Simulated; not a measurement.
# CH5NO2Si (SMILES NC1O[SiH2]O1): what the fields show

Input

```
crystal:
  periodic: [false, false, false]
  atoms:
    - { symbol: "N", position_ang: [-0.5851, 1.0242, 1.3346] }
    - { symbol: C, position_ang: [0.3146, 0.4531, 0.4306] }
    - { symbol: O, position_ang: [0.2698, -0.9838, 0.5504] }
    - { symbol: Si, position_ang: [0.3812, -1.1203, -1.0787] }
    - { symbol: O, position_ang: [-0.1974, 0.4223, -0.9383] }
    - { symbol: H, position_ang: [-0.1106, 1.84577, 1.87194] }
    - { symbol: H, position_ang: [-0.80996, 0.39676, 2.09137] }
    - { symbol: H, position_ang: [1.3671, 0.9067, 0.49] }
    - { symbol: H, position_ang: [-0.7539, -2.0104, -1.5343] }
    - { symbol: H, position_ang: [1.6798, -1.215, -1.6041] }
basis:
  gaussian: { orbitals: "6-31G*" }
hamiltonian:
  xc: pbe0
  dispersion: d4
relax:
  f_tol: 0.015
  max_steps: 40
output:
  orbitals: {}
```

Launched as:

```sh
dft run input.yaml --threads 1 --pin off --max-ram 2048MiB --backend cpu --events-out ev --progress --plain --runs-dir out
```

The fields are those of the relaxed geometry.

All numbers below come from RKS PBE0-D4/6-31G*.

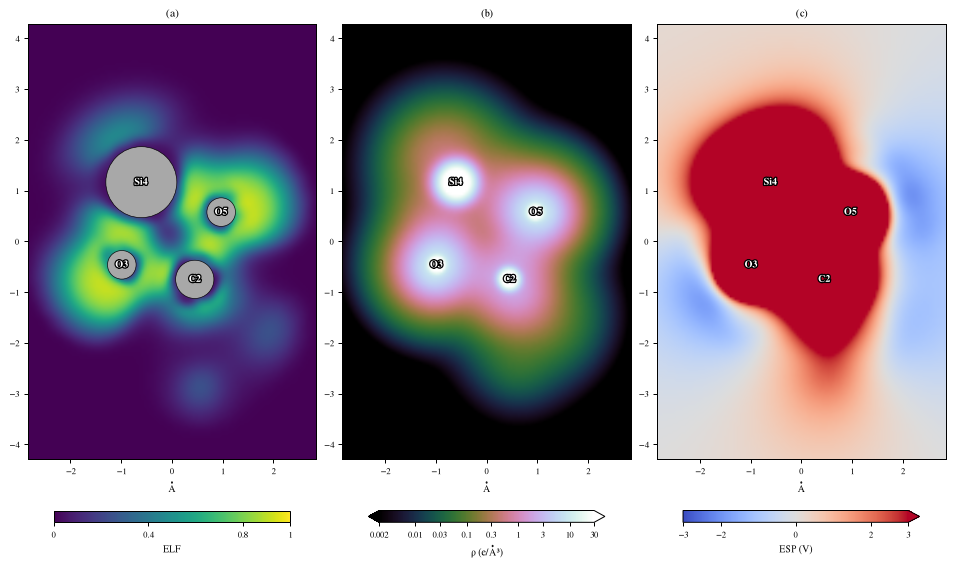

Figure 1. (a) ELF; (b) electron density; (c) electrostatic potential on the plane of atoms C2, O3 and Si4. Grey discs cover the atomic cores in the ELF map.

Q: Read the bonding off the picture.

A:
- The plane passes through C, O and Si nuclei.
- C–O (1.43 Å): ρ at the midpoint is about 2 e/Å³, with its minimum of 1.8 e/Å³ about 0.5 Å from C; the ELF peaks at about 0.90 between the atoms: a shared but strongly polarised pair.
- Si–O (1.67 Å): ρ at the midpoint is about 1.1 e/Å³; the ELF peaks at about 0.85 between the atoms; a polar covalent bond.
- The ELF also peaks beside O3 and O5, away from the bonds: lone-pair regions.
- In this plane, outside the dense part of the molecule, the potential is most negative (−2.0 V) near O5.

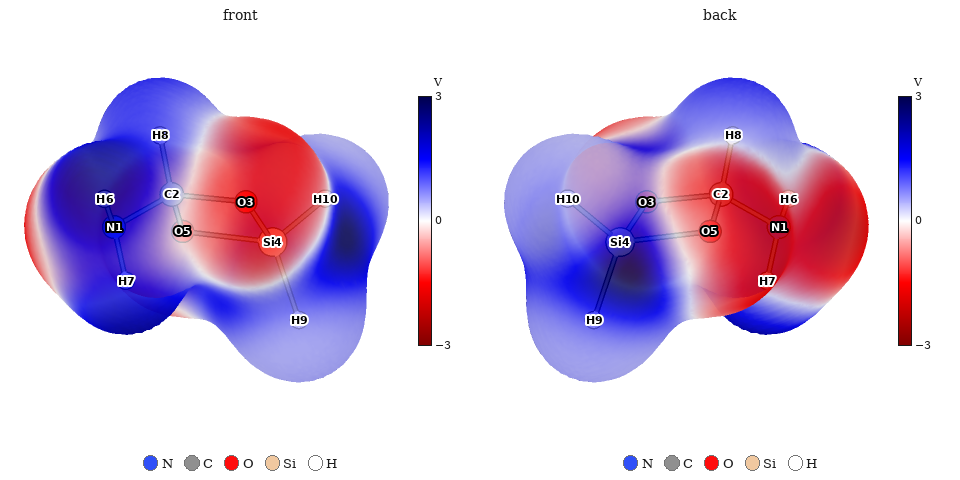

Figure 2. The electrostatic potential painted on the density surface at 0.004 e/bohr³, seen from the front and from behind; the colour scale runs from red (negative) to blue (positive).

Q: Where is the surface potential most negative and most positive?

A: The most negative region (about −2.0 V) lies over N1, the most positive (about +2.9 V) over Si4. N1 is a likely acceptor of a hydrogen bond.

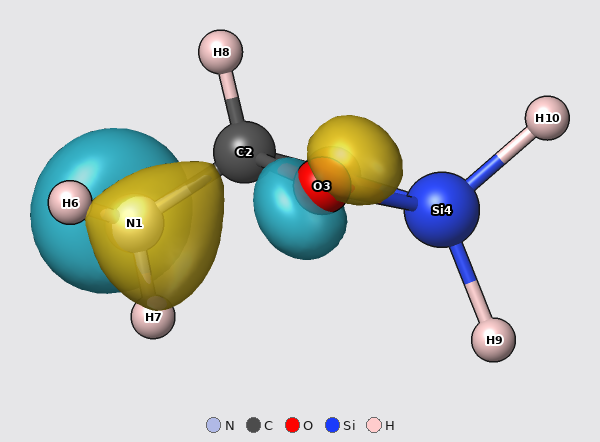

Figure 3. The HOMO at ±0.2 Å⁻³ᐟ² (yellow and cyan are the two phases), seen across its widest extent.

Q: What is the character of this orbital?

A: Its weight (Hirshfeld) is mainly on N1 (about 60 %), O3 (about 15 %) and C2 (about 5 %). Its energy is −7.57 eV.

Cost: the PBE0-D4/6-31G* relaxation behind this (10 atoms in its input) needed 59 s of wall time on one thread of Arm Neoverse V1, with a peak memory of 0.18 GiB. The host was shared with other jobs. The program was a development build.
